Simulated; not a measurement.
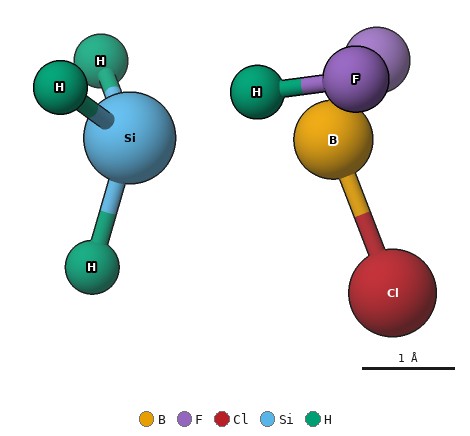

**Figure 1.** The structure as given in the input (ball-and-stick view, seen at a tilt). Bond lengths as drawn: B–Cl 1.79 Å, B–F 1.33 Å, F–H 1.13 Å and H–Si 1.48 to 1.50 Å.

# Run report: BSiH4ClF2, molecular dynamics (part 1 of 3)

The run: molecular dynamics of BSiH4ClF2. Method and program: RKS B3LYP-D4/6-31G*.

It belongs to a series of runs on one base structure; here: dynamics from the highest image of the converged band.

## Input
```yaml
crystal:
  periodic: [false, false, false]
  atoms:
    - { symbol: B, position_ang: [0.14775, -0.242813, 0.027499] }
    - { symbol: F, position_ang: [-0.05883, 0.533957, 1.455933] }
    - { symbol: Cl, position_ang: [1.615939, 0.40149, -0.772349] }
    - { symbol: F, position_ang: [-1.012627, -0.178584, -0.627864] }
    - { symbol: Si, position_ang: [0.469434, -2.305007, 0.784062] }
    - { symbol: H, position_ang: [-0.62869, -3.074164, 0.152598] }
    - { symbol: H, position_ang: [1.799001, -2.713362, 0.279274] }
    - { symbol: H, position_ang: [0.428189, -2.566756, 2.256394] }
    - { symbol: H, position_ang: [0.144434, -0.576462, 1.501854] }
basis:
  gaussian: { orbitals: "6-31G*" }
hamiltonian:
  xc: b3lyp
  dispersion: d4
md:
  timestep: 0.5
  n_steps: 200
  ensemble: nve
  temperature: 100.0
  initial_velocities: maxwell_boltzmann
  seed: 4398
```

Machine: 2 threads of Intel Xeon @ 2.50GHz (Skylake/Cascade Lake), 32 GiB of memory available, shared host.

Launched with:
```bash
dft run input.yaml --threads 2 --pin off --max-ram 3072MiB --backend cpu --events-out ev --progress --plain --runs-dir out
```

## The program's output
```
Engine: dft, x86_64-unknown-linux-gnu
Functional definition: B3LYP
  parameter a0 = 0.2
  parameter ax = 0.72
  parameter ac = 0.81
  exchange = (1 - a0 - ax)*slater_x + ax*b88_x + a0*exact_x
  correlation = (1 - ac)*vwn_rpa_c + ac*lyp_c
937 factors; integrals over basis functions are off by at most 7.8e-4 eV
mean field evaluation 1: about -26574.6764 eV, gradient 3.2e1 eV
mean field evaluation 2: about -26572.9257 eV, gradient 4.9e1 eV
mean field evaluation 4: about -26576.3640 eV, gradient 1.4e0 eV
mean field evaluation 8: about -26576.3894 eV, gradient 3.0e-2 eV
mean field -26576.38935456 eV, -976.6642946565 hartree, gradient 2.2e-5 eV, S^2 0.000000; 0 other end points of the search recorded, 0 dependent functions left out
the calculation of the forces begins
reference -26576.38958066 eV, -976.6643029653 hartree; 29, 29 occupied and 62, 62 virtual orbitals, 937 factors
md step     0: t =     0.00 fs  T =   100.0 K  F+E_penalty+E_count = -26576.70637479 eV  E_kin = 0.090482 eV  conserved = -26576.61589279 eV  (26 SCF iters)
these checks for a lower state are left out or cut short: starts, cluster_reference, orbital_swaps, neighbouring_geometries, increment
937 factors; integrals over basis functions are off by at most 7.9e-4 eV
mean field evaluation 16: about -26576.3666 eV, gradient 4.0e-1 eV
mean field -26576.38839127 eV, -976.6642592562 hartree, gradient 8.7e-6 eV, S^2 0.000000; 0 other end points of the search recorded, 0 dependent functions left out
the calculation of the forces begins
reference -26576.38861742 eV, -976.6642675668 hartree; 29, 29 occupied and 62, 62 virtual orbitals, 937 factors
md step     1: t =     0.50 fs  T =    98.9 K  F+E_penalty+E_count = -26576.70535310 eV  E_kin = 0.089471 eV  conserved = -26576.61588259 eV  (25 SCF iters)
[... from here on the SCF iterations and repeated set-up lines of each step are left out, up to the last step ...]
md step     2: t =     1.00 fs  T =    95.7 K  F+E_penalty+E_count = -26576.70245106 eV  E_kin = 0.086594 eV  conserved = -26576.61585751 eV  (25 SCF iters)
md step     3: t =     1.50 fs  T =    90.9 K  F+E_penalty+E_count = -26576.69805768 eV  E_kin = 0.082236 eV  conserved = -26576.61582147 eV  (25 SCF iters)
md step     4: t =     2.00 fs  T =    85.0 K  F+E_penalty+E_count = -26576.69273276 eV  E_kin = 0.076952 eV  conserved = -26576.61578088 eV  (24 SCF iters)
md step     5: t =     2.50 fs  T =    78.9 K  F+E_penalty+E_count = -26576.68711384 eV  E_kin = 0.071372 eV  conserved = -26576.61574175 eV  (23 SCF iters)
md step     6: t =     3.00 fs  T =    73.1 K  F+E_penalty+E_count = -26576.68181829 eV  E_kin = 0.066108 eV  conserved = -26576.61570992 eV  (24 SCF iters)
md step     7: t =     3.50 fs  T =    68.1 K  F+E_penalty+E_count = -26576.67735086 eV  E_kin = 0.061661 eV  conserved = -26576.61568957 eV  (24 SCF iters)
md step     8: t =     4.00 fs  T =    64.5 K  F+E_penalty+E_count = -26576.67403412 eV  E_kin = 0.058351 eV  conserved = -26576.61568326 eV  (24 SCF iters)
md step     9: t =     4.50 fs  T =    62.2 K  F+E_penalty+E_count = -26576.67197003 eV  E_kin = 0.056279 eV  conserved = -26576.61569142 eV  (25 SCF iters)
md step    10: t =     5.00 fs  T =    61.1 K  F+E_penalty+E_count = -26576.67103714 eV  E_kin = 0.055326 eV  conserved = -26576.61571093 eV  (25 SCF iters)
md step    11: t =     5.50 fs  T =    61.0 K  F+E_penalty+E_count = -26576.67092806 eV  E_kin = 0.055190 eV  conserved = -26576.61573822 eV  (23 SCF iters)
md step    12: t =     6.00 fs  T =    61.3 K  F+E_penalty+E_count = -26576.67121143 eV  E_kin = 0.055444 eV  conserved = -26576.61576789 eV  (23 SCF iters)
md step    13: t =     6.50 fs  T =    61.5 K  F+E_penalty+E_count = -26576.67141590 eV  E_kin = 0.055621 eV  conserved = -26576.61579469 eV  (24 SCF iters)
md step    14: t =     7.00 fs  T =    61.1 K  F+E_penalty+E_count = -26576.67111793 eV  E_kin = 0.055305 eV  conserved = -26576.61581338 eV  (24 SCF iters)
md step    15: t =     7.50 fs  T =    59.9 K  F+E_penalty+E_count = -26576.67002413 eV  E_kin = 0.054204 eV  conserved = -26576.61581990 eV  (23 SCF iters)
md step    16: t =     8.00 fs  T =    57.7 K  F+E_penalty+E_count = -26576.66803482 eV  E_kin = 0.052223 eV  conserved = -26576.61581200 eV  (24 SCF iters)
md step    17: t =     8.50 fs  T =    54.7 K  F+E_penalty+E_count = -26576.66527924 eV  E_kin = 0.049490 eV  conserved = -26576.61578955 eV  (23 SCF iters)
md step    18: t =     9.00 fs  T =    51.2 K  F+E_penalty+E_count = -26576.66211663 eV  E_kin = 0.046362 eV  conserved = -26576.61575489 eV  (24 SCF iters)
md step    19: t =     9.50 fs  T =    48.0 K  F+E_penalty+E_count = -26576.65909963 eV  E_kin = 0.043387 eV  conserved = -26576.61571232 eV  (24 SCF iters)
md step    20: t =    10.00 fs  T =    45.6 K  F+E_penalty+E_count = -26576.65690448 eV  E_kin = 0.041237 eV  conserved = -26576.61566781 eV  (25 SCF iters)
md step    21: t =    10.50 fs  T =    44.9 K  F+E_penalty+E_count = -26576.65623704 eV  E_kin = 0.040609 eV  conserved = -26576.61562778 eV  (27 SCF iters)
md step    22: t =    11.00 fs  T =    46.6 K  F+E_penalty+E_count = -26576.65773227 eV  E_kin = 0.042134 eV  conserved = -26576.61559781 eV  (24 SCF iters)
md step    23: t =    11.50 fs  T =    51.2 K  F+E_penalty+E_count = -26576.66186798 eV  E_kin = 0.046287 eV  conserved = -26576.61558099 eV  (24 SCF iters)
md step    24: t =    12.00 fs  T =    58.9 K  F+E_penalty+E_count = -26576.66891488 eV  E_kin = 0.053337 eV  conserved = -26576.61557756 eV  (25 SCF iters)
md step    25: t =    12.50 fs  T =    70.0 K  F+E_penalty+E_count = -26576.67893528 eV  E_kin = 0.063351 eV  conserved = -26576.61558428 eV  (25 SCF iters)
md step    26: t =    13.00 fs  T =    84.3 K  F+E_penalty+E_count = -26576.69183441 eV  E_kin = 0.076239 eV  conserved = -26576.61559532 eV  (24 SCF iters)
md step    27: t =    13.50 fs  T =   101.5 K  F+E_penalty+E_count = -26576.70745319 eV  E_kin = 0.091849 eV  conserved = -26576.61560371 eV  (28 SCF iters)
md step    28: t =    14.00 fs  T =   121.7 K  F+E_penalty+E_count = -26576.72568078 eV  E_kin = 0.110078 eV  conserved = -26576.61560281 eV  (28 SCF iters)
md step    29: t =    14.50 fs  T =   144.7 K  F+E_penalty+E_count = -26576.74656091 eV  E_kin = 0.130973 eV  conserved = -26576.61558830 eV  (28 SCF iters)
md step    30: t =    15.00 fs  T =   171.1 K  F+E_penalty+E_count = -26576.77036421 eV  E_kin = 0.154805 eV  conserved = -26576.61555881 eV  (28 SCF iters, 3 dispersion substeps)
md step    31: t =    15.50 fs  T =   201.2 K  F+E_penalty+E_count = -26576.79760718 eV  E_kin = 0.182088 eV  conserved = -26576.61551878 eV  (28 SCF iters, 3 dispersion substeps)
md step    32: t =    16.00 fs  T =   236.0 K  F+E_penalty+E_count = -26576.82899964 eV  E_kin = 0.213522 eV  conserved = -26576.61547717 eV  (28 SCF iters, 3 dispersion substeps)
md step    33: t =    16.50 fs  T =   276.2 K  F+E_penalty+E_count = -26576.86531971 eV  E_kin = 0.249871 eV  conserved = -26576.61544857 eV  (28 SCF iters, 3 dispersion substeps)
md step    34: t =    17.00 fs  T =   322.5 K  F+E_penalty+E_count = -26576.90721620 eV  E_kin = 0.291765 eV  conserved = -26576.61545145 eV  (28 SCF iters, 3 dispersion substeps)
md step    35: t =    17.50 fs  T =   375.2 K  F+E_penalty+E_count = -26576.95495491 eV  E_kin = 0.339449 eV  conserved = -26576.61550637 eV  (28 SCF iters, 3 dispersion substeps)
md step    36: t =    18.00 fs  T =   433.8 K  F+E_penalty+E_count = -26577.00813343 eV  E_kin = 0.392502 eV  conserved = -26576.61563119 eV  (26 SCF iters, 3 dispersion substeps)
md step    37: t =    18.50 fs  T =   496.9 K  F+E_penalty+E_count = -26577.06542636 eV  E_kin = 0.449594 eV  conserved = -26576.61583272 eV  (26 SCF iters, 3 dispersion substeps)
md step    38: t =    19.00 fs  T =   561.9 K  F+E_penalty+E_count = -26577.12449137 eV  E_kin = 0.508396 eV  conserved = -26576.61609515 eV  (27 SCF iters, 3 dispersion substeps)
md step    39: t =    19.50 fs  T =   625.4 K  F+E_penalty+E_count = -26577.18222389 eV  E_kin = 0.565855 eV  conserved = -26576.61636925 eV  (27 SCF iters, 3 dispersion substeps)
md step    40: t =    20.00 fs  T =   684.1 K  F+E_penalty+E_count = -26577.23551767 eV  E_kin = 0.618949 eV  conserved = -26576.61656836 eV  (27 SCF iters, 3 dispersion substeps)
md step    41: t =    20.50 fs  T =   736.0 K  F+E_penalty+E_count = -26577.28253870 eV  E_kin = 0.665951 eV  conserved = -26576.61658786 eV  (27 SCF iters, 3 dispersion substeps)
md step    42: t =    21.00 fs  T =   782.3 K  F+E_penalty+E_count = -26577.32418531 eV  E_kin = 0.707828 eV  conserved = -26576.61635779 eV  (27 SCF iters, 3 dispersion substeps)
md step    43: t =    21.50 fs  T =   827.8 K  F+E_penalty+E_count = -26577.36495865 eV  E_kin = 0.749043 eV  conserved = -26576.61591534 eV  (26 SCF iters, 3 dispersion substeps)
md step    44: t =    22.00 fs  T =   880.6 K  F+E_penalty+E_count = -26577.41222675 eV  E_kin = 0.796781 eV  conserved = -26576.61544538 eV  (26 SCF iters, 3 dispersion substeps)
md step    45: t =    22.50 fs  T =   948.4 K  F+E_penalty+E_count = -26577.47336765 eV  E_kin = 0.858142 eV  conserved = -26576.61522581 eV  (26 SCF iters, 3 dispersion substeps)
md step    46: t =    23.00 fs  T =  1034.7 K  F+E_penalty+E_count = -26577.55168822 eV  E_kin = 0.936222 eV  conserved = -26576.61546661 eV  (26 SCF iters, 3 dispersion substeps)
md step    47: t =    23.50 fs  T =  1135.4 K  F+E_penalty+E_count = -26577.64347755 eV  E_kin = 1.027336 eV  conserved = -26576.61614189 eV  (27 SCF iters, 3 dispersion substeps)
md step    48: t =    24.00 fs  T =  1239.5 K  F+E_penalty+E_count = -26577.73852499 eV  E_kin = 1.121551 eV  conserved = -26576.61697421 eV  (26 SCF iters, 3 dispersion substeps)
md step    49: t =    24.50 fs  T =  1333.7 K  F+E_penalty+E_count = -26577.82431809 eV  E_kin = 1.206729 eV  conserved = -26576.61758909 eV  (26 SCF iters, 3 dispersion substeps)
md step    50: t =    25.00 fs  T =  1407.9 K  F+E_penalty+E_count = -26577.89164780 eV  E_kin = 1.273918 eV  conserved = -26576.61772989 eV  (26 SCF iters, 3 dispersion substeps)
md step    51: t =    25.50 fs  T =  1460.1 K  F+E_penalty+E_count = -26577.93850009 eV  E_kin = 1.321121 eV  conserved = -26576.61737910 eV  (25 SCF iters, 3 dispersion substeps)
md step    52: t =    26.00 fs  T =  1496.0 K  F+E_penalty+E_count = -26577.97034937 eV  E_kin = 1.353600 eV  conserved = -26576.61674983 eV  (25 SCF iters, 3 dispersion substeps)
md step    53: t =    26.50 fs  T =  1526.0 K  F+E_penalty+E_count = -26577.99696988 eV  E_kin = 1.380796 eV  conserved = -26576.61617387 eV  (25 SCF iters, 3 dispersion substeps)
md step    54: t =    27.00 fs  T =  1560.0 K  F+E_penalty+E_count = -26578.02747750 eV  E_kin = 1.411545 eV  conserved = -26576.61593266 eV  (25 SCF iters, 3 dispersion substeps)
md step    55: t =    27.50 fs  T =  1602.4 K  F+E_penalty+E_count = -26578.06603583 eV  E_kin = 1.449914 eV  conserved = -26576.61612217 eV  (25 SCF iters, 3 dispersion substeps)
md step    56: t =    28.00 fs  T =  1650.7 K  F+E_penalty+E_count = -26578.11024457 eV  E_kin = 1.493621 eV  conserved = -26576.61662401 eV  (26 SCF iters, 3 dispersion substeps)
md step    57: t =    28.50 fs  T =  1697.1 K  F+E_penalty+E_count = -26578.15273299 eV  E_kin = 1.535539 eV  conserved = -26576.61719437 eV  (26 SCF iters, 3 dispersion substeps)
md step    58: t =    29.00 fs  T =  1732.0 K  F+E_penalty+E_count = -26578.18475903 eV  E_kin = 1.567167 eV  conserved = -26576.61759231 eV  (26 SCF iters, 3 dispersion substeps)
md step    59: t =    29.50 fs  T =  1748.7 K  F+E_penalty+E_count = -26578.19993570 eV  E_kin = 1.582270 eV  conserved = -26576.61766586 eV  (26 SCF iters, 3 dispersion substeps)
md step    60: t =    30.00 fs  T =  1745.5 K  F+E_penalty+E_count = -26578.19671623 eV  E_kin = 1.579339 eV  conserved = -26576.61737765 eV  (26 SCF iters, 3 dispersion substeps)
md step    61: t =    30.50 fs  T =  1726.7 K  F+E_penalty+E_count = -26578.17912785 eV  E_kin = 1.562329 eV  conserved = -26576.61679846 eV  (26 SCF iters, 3 dispersion substeps)
md step    62: t =    31.00 fs  T =  1701.7 K  F+E_penalty+E_count = -26578.15577988 eV  E_kin = 1.539691 eV  conserved = -26576.61608878 eV  (26 SCF iters, 3 dispersion substeps)
md step    63: t =    31.50 fs  T =  1682.1 K  F+E_penalty+E_count = -26578.13745165 eV  E_kin = 1.521993 eV  conserved = -26576.61545886 eV  (25 SCF iters, 3 dispersion substeps)
md step    64: t =    32.00 fs  T =  1678.5 K  F+E_penalty+E_count = -26578.13388046 eV  E_kin = 1.518782 eV  conserved = -26576.61509825 eV  (26 SCF iters, 3 dispersion substeps)
md step    65: t =    32.50 fs  T =  1697.2 K  F+E_penalty+E_count = -26578.15073327 eV  E_kin = 1.535638 eV  conserved = -26576.61509505 eV  (26 SCF iters, 3 dispersion substeps)
md step    66: t =    33.00 fs  T =  1738.0 K  F+E_penalty+E_count = -26578.18801678 eV  E_kin = 1.572619 eV  conserved = -26576.61539801 eV  (26 SCF iters, 3 dispersion substeps)
md step    67: t =    33.50 fs  T =  1795.9 K  F+E_penalty+E_count = -26578.24078379 eV  E_kin = 1.624924 eV  conserved = -26576.61585948 eV  (26 SCF iters, 3 dispersion substeps)
md step    68: t =    34.00 fs  T =  1862.5 K  F+E_penalty+E_count = -26578.30152548 eV  E_kin = 1.685207 eV  conserved = -26576.61631863 eV  (26 SCF iters, 3 dispersion substeps)
md step    69: t =    34.50 fs  T =  1929.8 K  F+E_penalty+E_count = -26578.36274458 eV  E_kin = 1.746082 eV  conserved = -26576.61666248 eV  (26 SCF iters, 3 dispersion substeps)
md step    70: t =    35.00 fs  T =  1991.4 K  F+E_penalty+E_count = -26578.41871401 eV  E_kin = 1.801868 eV  conserved = -26576.61684633 eV  (26 SCF iters, 3 dispersion substeps)
md step    71: t =    35.50 fs  T =  2043.8 K  F+E_penalty+E_count = -26578.46619302 eV  E_kin = 1.849314 eV  conserved = -26576.61687922 eV  (26 SCF iters, 3 dispersion substeps)
md step    72: t =    36.00 fs  T =  2086.1 K  F+E_penalty+E_count = -26578.50431577 eV  E_kin = 1.887515 eV  conserved = -26576.61680058 eV  (28 SCF iters, 3 dispersion substeps)
md step    73: t =    36.50 fs  T =  2119.0 K  F+E_penalty+E_count = -26578.53400938 eV  E_kin = 1.917351 eV  conserved = -26576.61665816 eV  (28 SCF iters, 3 dispersion substeps)
md step    74: t =    37.00 fs  T =  2144.9 K  F+E_penalty+E_count = -26578.55727037 eV  E_kin = 1.940777 eV  conserved = -26576.61649312 eV  (28 SCF iters, 3 dispersion substeps)
md step    75: t =    37.50 fs  T =  2166.4 K  F+E_penalty+E_count = -26578.57650940 eV  E_kin = 1.960171 eV  conserved = -26576.61633833 eV  (29 SCF iters, 3 dispersion substeps)
md step    76: t =    38.00 fs  T =  2185.9 K  F+E_penalty+E_count = -26578.59403404 eV  E_kin = 1.977819 eV  conserved = -26576.61621497 eV  (29 SCF iters, 3 dispersion substeps)
md step    77: t =    38.50 fs  T =  2205.5 K  F+E_penalty+E_count = -26578.61168945 eV  E_kin = 1.995553 eV  conserved = -26576.61613643 eV  (30 SCF iters, 3 dispersion substeps)
md step    78: t =    39.00 fs  T =  2226.4 K  F+E_penalty+E_count = -26578.63062972 eV  E_kin = 2.014521 eV  conserved = -26576.61610896 eV  (29 SCF iters, 3 dispersion substeps)
md step    79: t =    39.50 fs  T =  2249.1 K  F+E_penalty+E_count = -26578.65120699 eV  E_kin = 2.035075 eV  conserved = -26576.61613165 eV  (29 SCF iters, 3 dispersion substeps)
md step    80: t =    40.00 fs  T =  2273.1 K  F+E_penalty+E_count = -26578.67297683 eV  E_kin = 2.056780 eV  conserved = -26576.61619696 eV  (29 SCF iters, 3 dispersion substeps)
md step    81: t =    40.50 fs  T =  2297.2 K  F+E_penalty+E_count = -26578.69482494 eV  E_kin = 2.078536 eV  conserved = -26576.61628888 eV  (29 SCF iters, 3 dispersion substeps)
md step    82: t =    41.00 fs  T =  2319.6 K  F+E_penalty+E_count = -26578.71522538 eV  E_kin = 2.098842 eV  conserved = -26576.61638345 eV  (27 SCF iters, 3 dispersion substeps)
md step    83: t =    41.50 fs  T =  2338.8 K  F+E_penalty+E_count = -26578.73262004 eV  E_kin = 2.116169 eV  conserved = -26576.61645128 eV  (29 SCF iters, 3 dispersion substeps)
md step    84: t =    42.00 fs  T =  2353.4 K  F+E_penalty+E_count = -26578.74587590 eV  E_kin = 2.129412 eV  conserved = -26576.61646431 eV  (30 SCF iters, 3 dispersion substeps)
md step    85: t =    42.50 fs  T =  2363.2 K  F+E_penalty+E_count = -26578.75471389 eV  E_kin = 2.138309 eV  conserved = -26576.61640511 eV  (29 SCF iters, 3 dispersion substeps)
md step    86: t =    43.00 fs  T =  2369.2 K  F+E_penalty+E_count = -26578.75996200 eV  E_kin = 2.143684 eV  conserved = -26576.61627832 eV  (30 SCF iters, 3 dispersion substeps)
md step    87: t =    43.50 fs  T =  2373.2 K  F+E_penalty+E_count = -26578.76347769 eV  E_kin = 2.147363 eV  conserved = -26576.61611461 eV  (29 SCF iters, 3 dispersion substeps)
md step    88: t =    44.00 fs  T =  2378.1 K  F+E_penalty+E_count = -26578.76768147 eV  E_kin = 2.151718 eV  conserved = -26576.61596315 eV  (29 SCF iters, 3 dispersion substeps)
md step    89: t =    44.50 fs  T =  2386.0 K  F+E_penalty+E_count = -26578.77481662 eV  E_kin = 2.158943 eV  conserved = -26576.61587378 eV  (29 SCF iters, 3 dispersion substeps)
```

Cost: the B3LYP-D4/6-31G* dynamics run behind this (9 atoms in its input) took 11 min on 2 threads of Intel Xeon Platinum 8175M (Skylake/Cascade Lake). The machine was shared, and the program was a development build.
